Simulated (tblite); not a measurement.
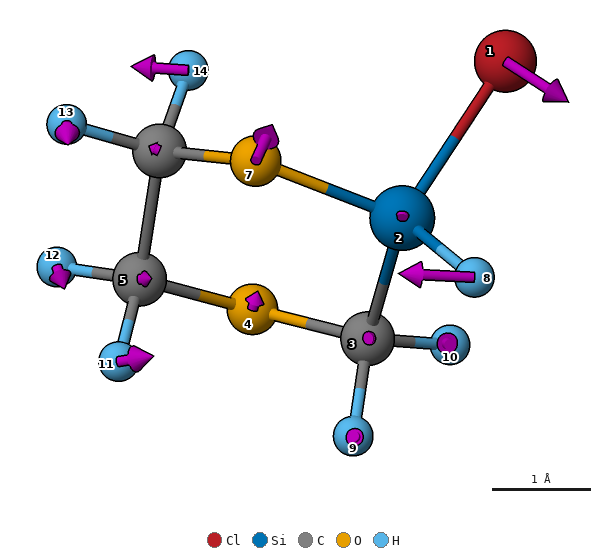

A relaxation of C3H7ClO2Si. The starting structure is drawn; purple arrows show the displacements, 2 times their true length. The two geometries are superimposed by the best rigid fit.

A ball-and-stick model, seen at a tilt.

These are results of tblite 0.8.0, GFN2-xTB geometry optimisation, gas phase, not measurements. 

### What happened in the run?

The Cl atom moves most after the best rigid fit: 0.41 Å. Largest moves by element: Cl 0.41 Å, H 0.40 Å, O 0.31 Å, C 0.08 Å, Si 0.05 Å. Near-neighbour distances that change, for instance: O–Si 1.675 → 1.622 Å, H–Si 1.502 → 1.454 Å, C–O 1.447 → 1.402 Å, C–O 1.464 → 1.427 Å. Among the angles between lasting bonds that change: Si–O–C 115.3° → 125.3°, O–Si–H 111.2° → 104.2°, Si–C–O 115.2° → 109.4°. Among other motions, torsion angles change about O–Si by about 20°, C–O by about 20°. Over 74 geometry steps the energy falls by 26.6 kJ/mol. The run took 0.49 s on 1 thread of Intel(R) Xeon(R) 6975P-C (shared host).
